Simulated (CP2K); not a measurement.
**BHBrOF (SMILES OB(F)Br): AM1**

What is the vertical ionisation energy of BHBrOF at AM1? 

The calculation is run with CP2K 2026.2.

2 further runs of the same task are left out: 2 that didn't finish.

### Step 1. Starting point

BHBrOF: 5 atoms, total charge 0, spin state singlet. SMILES: `OB(F)Br`. The coordinates come from a PBE0-D4/def2-TZVP relaxation. This is one conformer, not always the lowest.

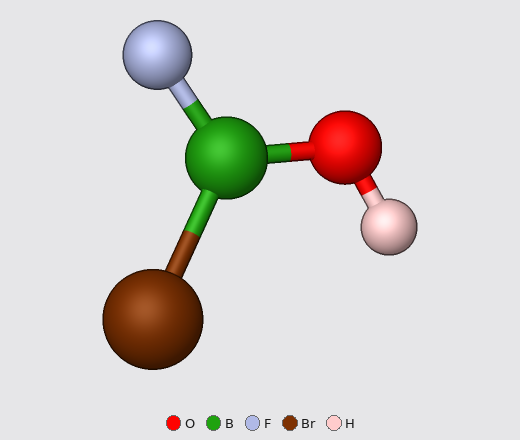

Viewed from a chosen angle; oxygen red, boron green, fluorine light blue, bromine brown, hydrogen pink.

### Step 2. Energy and gradient at AM1

The input, molecule.inp:

```
&GLOBAL
    PROJECT molecule
    RUN_TYPE ENERGY_FORCE
    PRINT_LEVEL MEDIUM
&END GLOBAL
&FORCE_EVAL
    METHOD QS
    &DFT
        # Quickstep
        &QS
            METHOD AM1
            EPS_DEFAULT 1.0E-10
            &SE
                &COULOMB
                    CUTOFF [angstrom] 50
                    RC_RANGE [angstrom] 0
                &END COULOMB
                &EXCHANGE
                    CUTOFF [angstrom] 50
                    RC_RANGE [angstrom] 0
                &END EXCHANGE
            &END SE
        &END QS
        &POISSON
            PERIODIC NONE
            POISSON_SOLVER ANALYTIC
        &END POISSON
        # SCF settings
        &SCF
            SCF_GUESS ATOMIC
            EPS_SCF 1.0E-06
            MAX_SCF 50
            &OT
                MINIMIZER DIIS
                PRECONDITIONER FULL_ALL
            &END OT
            &OUTER_SCF
                EPS_SCF 1.0E-06
                MAX_SCF 5
            &END OUTER_SCF
        &END SCF
        &PRINT
            &MOMENTS
                PERIODIC F
                REFERENCE COM
                MAX_MOMENT 1
            &END MOMENTS
            &MO_CUBES
                NLUMO 3
                NHOMO -1
                WRITE_CUBE F
            &END MO_CUBES
            &HIRSHFELD OFF
            &END HIRSHFELD
        &END PRINT
    &END DFT
    &SUBSYS
        &CELL
            ABC 9.9 10.9 10.1
            PERIODIC NONE
        &END CELL
        &COORD
            O      5.879100     6.226250     5.493100
            B      5.376200     4.995350     5.328600
            F      5.817200     4.017350     6.086800
            Br     4.020900     4.600050     4.013200
            H      5.504500     6.882650     4.900900
        &END COORD
    &END SUBSYS
    &PRINT
        &FORCES ON
        &END FORCES
    &END PRINT
&END FORCE_EVAL
```

Started as:

```sh
$ OMP_NUM_THREADS=1 cp2k.psmp molecule.inp > molecule.out
```

The program printed:

```text
CP2K| version string:                                       CP2K version 2026.2
 CP2K| Input file name                                              molecule.inp

 GLOBAL| Basis set file name                                           BASIS_SET
 GLOBAL| Potential file name                                           POTENTIAL
 GLOBAL| Coordinate file name                                      __STD_INPUT__
 GLOBAL| Method name                                                        CP2K
 GLOBAL| Project name                                                   molecule
 GLOBAL| Run type                                                   ENERGY_FORCE
 GLOBAL| FFT library                                                       FFTW3
 GLOBAL| Diagonalization library                                       ScaLAPACK
 GLOBAL| Global print level                                               MEDIUM
 GLOBAL| Total number of message passing processes                             1
 GLOBAL| Number of threads for this process                                    1
 GLOBAL| CPU model name                                                  UNKNOWN

 CELL| Volume [angstrom^3]:                                          1089.891000
 CELL| Vector a [angstrom]:       9.900     0.000     0.000   |a| =     9.900000
 CELL| Vector b [angstrom]:       0.000    10.900     0.000   |b| =    10.900000
 CELL| Vector c [angstrom]:       0.000     0.000    10.100   |c| =    10.100000
 CELL| Angle (b,c), alpha [degree]:                                    90.000000
 CELL| Angle (a,c), beta  [degree]:                                    90.000000
 CELL| Angle (a,b), gamma [degree]:                                    90.000000
 CELL| Numerically orthorhombic:                                             YES
 CELL| Periodicity                                                          NONE

 GENERATE|  Preliminary Number of Bonds generated:                             0
 GENERATE|  Achieved consistency in connectivity generation.

                                   2008 - 2015

 SEMIEMPIRICAL|                             Coulomb Integral cutoff/taper values
 SEMIEMPIRICAL| Cutoff [a.u.]                                             94.486
 SEMIEMPIRICAL| Taper  [a.u.]                                             94.486
 SEMIEMPIRICAL| Range  [a.u.]                                              0.000

 SEMIEMPIRICAL|                            Exchange Integral cutoff/taper values
 SEMIEMPIRICAL| Cutoff [a.u.]                                             94.486
 SEMIEMPIRICAL| Taper  [a.u.]                                             94.486
 SEMIEMPIRICAL| Range  [a.u.]                                              0.000

 ATOMIC KIND INFORMATION

  1. Atomic kind: O                                     Number of atoms:       1

     Orbital Basis Set                                             Oxygen_STO-6G

       Number of orbital shell sets:                                           2
       Number of orbital shells:                                               2
       Number of primitive Cartesian functions:                               12
       Number of Cartesian basis functions:                                    4
       Number of spherical basis functions:                                    4
       Norm type:                                                              2

     AE Potential information for                                         Oxygen
       Gaussian exponent of the core charge distribution:               3.753049
       Electronic configuration (s p d ...):                       2   4   0   0

  2. Atomic kind: B                                     Number of atoms:       1

     Orbital Basis Set                                              Boron_STO-6G

       Number of orbital shell sets:                                           2
       Number of orbital shells:                                               2
       Number of primitive Cartesian functions:                               12
       Number of Cartesian basis functions:                                    4
       Number of spherical basis functions:                                    4
       Norm type:                                                              2

     AE Potential information for                                          Boron
       Gaussian exponent of the core charge distribution:               2.974420
       Electronic configuration (s p d ...):                       2   1   0   0

  3. Atomic kind: F                                     Number of atoms:       1

     Orbital Basis Set                                           Fluorine_STO-6G

       Number of orbital shell sets:                                           2
       Number of orbital shells:                                               2
       Number of primitive Cartesian functions:                               12
       Number of Cartesian basis functions:                                    4
       Number of spherical basis functions:                                    4
       Norm type:                                                              2

     AE Potential information for                                       Fluorine
       Gaussian exponent of the core charge distribution:               3.858025
       Electronic configuration (s p d ...):                       2   5   0   0

  4. Atomic kind: Br                                    Number of atoms:       1

     Orbital Basis Set                                            Bromine_STO-6G

       Number of orbital shell sets:                                           2
       Number of orbital shells:                                               2
       Number of primitive Cartesian functions:                               12
       Number of Cartesian basis functions:                                    4
       Number of spherical basis functions:                                    4
       Norm type:                                                              2

     AE Potential information for                                        Bromine
       Gaussian exponent of the core charge distribution:               1.538935
       Electronic configuration (s p d ...):                       2   5   0   0

  5. Atomic kind: H                                     Number of atoms:       1

     Orbital Basis Set                                           Hydrogen_STO-6G

       Number of orbital shell sets:                                           1
       Number of orbital shells:                                               1
       Number of primitive Cartesian functions:                                6
       Number of Cartesian basis functions:                                    1
       Number of spherical basis functions:                                    1
       Norm type:                                                              2

     AE Potential information for                                       Hydrogen
       Gaussian exponent of the core charge distribution:              12.500000
       Electronic configuration (s p d ...):                       1   0   0   0

 MOLECULE KIND INFORMATION

 All atoms are their own molecule, skipping detailed information

 TOTAL NUMBERS AND MAXIMUM NUMBERS

  Total number of            - Atomic kinds:                                   5
                             - Atoms:                                          5
                             - Shell sets:                                     9
                             - Shells:                                         9
                             - Primitive Cartesian functions:                 54
                             - Cartesian basis functions:                     17
                             - Spherical basis functions:                     17

  Maximum angular momentum of the orbital basis functions:                     1

 MODULE QUICKSTEP: ATOMIC COORDINATES IN ANGSTROM

   Atom Kind Element         X             Y             Z       Z(eff)     Mass
      1    1 O     8      5.879100      6.226250      5.493100   6.0000  15.9994
      2    2 B     5      5.376200      4.995350      5.328600   3.0000  10.8110
      3    3 F     9      5.817200      4.017350      6.086800   7.0000  18.9984
      4    4 Br   35      4.020900      4.600050      4.013200   7.0000  79.9040
      5    5 H     1      5.504500      6.882650      4.900900   1.0000   1.0079

 SCF PARAMETERS         Density guess:                                    ATOMIC
                        --------------------------------------------------------
                        max_scf:                                              50
                        max_scf_history:                                       0
                        max_diis:                                              4
                        --------------------------------------------------------
                        eps_scf:                                        1.00E-06
                        eps_scf_history:                                0.00E+00
                        eps_diis:                                       0.00E+00
                        eps_eigval:                                     1.00E-05
                        --------------------------------------------------------
                        level_shift [a.u.]:                             0.000000
                        --------------------------------------------------------
                        Outer loop SCF in use
                        No variables optimised in outer loop
                        eps_scf                                         1.00E-06
                        max_scf                                                5
                        No outer loop optimization
                        step_size                                       5.00E-01

 PW_GRID| Information for grid number                                          1
 PW_GRID| Cutoff [a.u.]                                                      1.0
 PW_GRID| spherical cutoff:                                                   NO
 PW_GRID|   Bounds   1             -4       4                Points:           9
 PW_GRID|   Bounds   2             -4       4                Points:           9
 PW_GRID|   Bounds   3             -4       4                Points:           9
 PW_GRID| Volume element (a.u.^3)   10.09         Volume (a.u.^3)      7354.9491
 PW_GRID| Grid span                                                    FULLSPACE

 POISSON| Solver                                                        ANALYTIC
 POISSON| Periodicity                                                       NONE

 Extrapolation method: initial_guess

 Number of electrons:                                                         24
 Number of occupied orbitals:                                                 12
 Number of molecular orbitals:                                                12

 Number of orbital functions:                                                 17
 Number of independent orbital functions:                                     17

 SCF WAVEFUNCTION OPTIMIZATION

  ----------------------------------- OT ---------------------------------------
  Minimizer      : DIIS                : direct inversion
                                         in the iterative subspace
                                         using   7 DIIS vectors
                                         safer DIIS on
  Preconditioner : FULL_ALL            : diagonalization, state selective
  Precond_solver : DEFAULT
  stepsize       :    0.15000000                  energy_gap     :    0.08000000
  eps_taylor     :   0.10000E-15                  max_taylor     :             4
  ----------------------------------- OT ---------------------------------------

  Step     Update method      Time    Convergence         Total energy    Change
  ------------------------------------------------------------------------------
     1 OT DIIS     0.15E+00    0.0     0.33357698       -43.0046083466 -4.30E+01
     2 OT DIIS     0.15E+00    0.0     0.22643805       -44.4061734748 -1.40E+00
     3 OT DIIS     0.15E+00    0.0     0.09862080       -44.9665661313 -5.60E-01
     4 OT DIIS     0.15E+00    0.0     0.07956004       -45.1323559705 -1.66E-01
     5 OT DIIS     0.15E+00    0.0     0.07737052       -45.2163508874 -8.40E-02
     6 OT SD       0.15E+00    0.0     0.07778446       -45.2178258379 -1.47E-03
     7 OT SD       0.15E+00    0.0     0.09672374       -45.4146421228 -1.97E-01
     8 OT SD       0.15E+00    0.0     0.06390558       -45.6458482588 -2.31E-01
     9 OT SD       0.15E+00    0.0     0.04078769       -45.7395379165 -9.37E-02
    10 OT SD       0.15E+00    0.0     0.03543050       -45.7715935333 -3.21E-02
    11 OT DIIS     0.15E+00    0.0     0.05419978       -45.7744703929 -2.88E-03
    12 OT DIIS     0.15E+00    0.0     0.08449869       -45.7424179109  3.21E-02
    13 OT DIIS     0.15E+00    0.0     0.03898289       -45.7848326716 -4.24E-02
    14 OT DIIS     0.15E+00    0.0     0.01278651       -45.7994810756 -1.46E-02
    15 OT DIIS     0.15E+00    0.0     0.00749626       -45.8007012437 -1.22E-03
    16 OT DIIS     0.15E+00    0.0     0.00402659       -45.8016508936 -9.50E-04
    17 OT DIIS     0.15E+00    0.0     0.00209849       -45.8021137597 -4.63E-04
    18 OT DIIS     0.15E+00    0.0     0.00165354       -45.8022338076 -1.20E-04
    19 OT DIIS     0.15E+00    0.0     0.00103053       -45.8023751038 -1.41E-04
    20 OT DIIS     0.15E+00    0.0     0.00093342       -45.8024113156 -3.62E-05
    21 OT DIIS     0.15E+00    0.0     0.00046637       -45.8024397416 -2.84E-05
    22 OT DIIS     0.15E+00    0.0     0.00024067       -45.8024536934 -1.40E-05
    23 OT DIIS     0.15E+00    0.0     0.00011910       -45.8024572501 -3.56E-06
    24 OT DIIS     0.15E+00    0.0     0.00008340       -45.8024577347 -4.85E-07
    25 OT DIIS     0.15E+00    0.0     0.00006829       -45.8024578725 -1.38E-07
    26 OT DIIS     0.15E+00    0.0     0.00004236       -45.8024579821 -1.10E-07
    27 OT DIIS     0.15E+00    0.0     0.00002558       -45.8024580020 -1.98E-08
    28 OT DIIS     0.15E+00    0.0     0.00002047       -45.8024580171 -1.51E-08
    29 OT DIIS     0.15E+00    0.0     0.00001147       -45.8024580233 -6.26E-09
    30 OT DIIS     0.15E+00    0.0     0.00000813       -45.8024580279 -4.54E-09
    31 OT DIIS     0.15E+00    0.0     0.00000638       -45.8024580301 -2.16E-09
    32 OT DIIS     0.15E+00    0.0     0.00000486       -45.8024580317 -1.63E-09
    33 OT DIIS     0.15E+00    0.0     0.00000347       -45.8024580330 -1.34E-09
    34 OT DIIS     0.15E+00    0.0     0.00000287       -45.8024580335 -4.70E-10
    35 OT DIIS     0.15E+00    0.0     0.00000195       -45.8024580338 -3.41E-10
    36 OT DIIS     0.15E+00    0.0     0.00000167       -45.8024580340 -1.86E-10
    37 OT DIIS     0.15E+00    0.0     0.00000112       -45.8024580341 -3.60E-11
    38 OT DIIS     0.15E+00    0.0     0.00000070       -45.8024580341 -2.73E-11

  *** SCF run converged in    38 steps ***

  Core-core repulsion energy [eV]:                           1317.01167559825626
  Core Hamiltonian energy [eV]:                             -2075.12148160132529
  Two-electron integral energy [eV]:                         -976.47692227262587
  Electronic energy [eV]:                                   -2563.35994273763845

  Total energy [eV]:                                        -1246.34826713938219

  Atomic reference energy [eV]:                              1238.52329525856658
  Heat of formation [kcal/mol]:                              -180.44815263769001

  outer SCF iter =    1 RMS gradient =   0.70E-06 energy =        -45.8024580341
  outer SCF loop converged in   1 iterations or   38 steps

 POPULATION ANALYSIS

  # Atom   Element   Kind        Atomic population                    Net charge
       1      O         1                 6.298063                     -0.298063
       2      B         2                 2.759164                      0.240836
       3      F         3                 7.107498                     -0.107498
       4      Br        4                 7.100638                     -0.100638
       5      H         5                 0.734638                      0.265362
 # Total charge                          24.000000                     -0.000000

 SE_DIPOLE| Dipole type                                             non-periodic
 SE_DIPOLE| Moment [a.u.]           0.01594503      -0.62370416       0.20305087
 SE_DIPOLE| Moment [Debye]          0.04052823      -1.58529769       0.51610379
 SE_DIPOLE| Derivative [a.u.]       0.00000000       0.00000000       0.00000000

 *** WARNING in qs_scf_post_se.F:140 :: Printing of MO cube files not ***
 *** implemented for Semi-Empirical method.                           ***

 ENERGY| Total FORCE_EVAL ( QS ) energy [hartree]            -45.802458034096588

 FORCES| Atomic forces [hartree/bohr]
 FORCES|   Atom     x               y               z               |f|
 FORCES|      1  2.11924792E-02  8.57897269E-04  2.21577772E-02   3.06728586E-02
 FORCES|      2 -1.92432789E-02 -2.17220971E-02 -1.38802610E-02   3.21685395E-02
 FORCES|      3  9.38630352E-03  2.65087989E-02  2.02146668E-03   2.81940674E-02
 FORCES|      4 -5.77249025E-03  1.82582994E-03 -6.64728211E-03   8.99119892E-03
 FORCES|      5 -5.56301353E-03 -7.47042899E-03 -3.65170073E-03   1.00044664E-02
 FORCES| Sum    -4.02455846E-16  5.55111512E-17 -2.22044605E-16
 FORCES| Total atomic force                                       4.62985964E-16

 MEMORY| Estimated peak process memory [MiB]                                 139

 -------------------------------------------------------------------------------
 ----                             MULTIGRID INFO                            ----
 -------------------------------------------------------------------------------
 total grid count     :          2970              cutoff [a.u.]            1.00

 -------------------------------------------------------------------------------
 -                                                                             -
 -                                T I M I N G                                  -
 -                                                                             -
 -------------------------------------------------------------------------------
 SUBROUTINE                       CALLS  ASD         SELF TIME        TOTAL TIME
                                MAXIMUM       AVERAGE  MAXIMUM  AVERAGE  MAXIMUM
 CP2K                                 1  1.0    0.003    0.003    0.308    0.308
 qs_forces                            1  2.0    0.000    0.000    0.302    0.302
 qs_energies                          1  3.0    0.000    0.000    0.300    0.300
 scf_env_do_scf                       1  4.0    0.000    0.000    0.298    0.298
 scf_env_do_scf_inner_loop           38  5.0    0.002    0.002    0.293    0.293
 qs_scf_new_mos                      38  6.0    0.000    0.000    0.270    0.270
 qs_scf_loop_do_ot                   38  7.0    0.000    0.000    0.270    0.270
 ot_scf_mini                         38  8.0    0.000    0.000    0.258    0.258
 dbcsr_multiply_generic             843 11.3    0.015    0.015    0.236    0.236
 ot_mini                             38  9.0    0.000    0.000    0.181    0.181
 qs_ot_get_derivative                38 10.0    0.000    0.000    0.141    0.141
 qs_ot_get_derivative_diag           37 11.0    0.000    0.000    0.108    0.108
 make_m2s                          1686 12.3    0.007    0.007    0.096    0.096
 multiply_cannon                    843 12.3    0.041    0.041    0.068    0.068
 qs_ot_get_p                         39  8.9    0.000    0.000    0.056    0.056
 -------------------------------------------------------------------------------

 -------------------------------------------------------------------------------
```

Run time: 0.54 s. Hardware: 1 thread of Arm Neoverse V1, shared host.

(Part 1 of 2 ends here.)
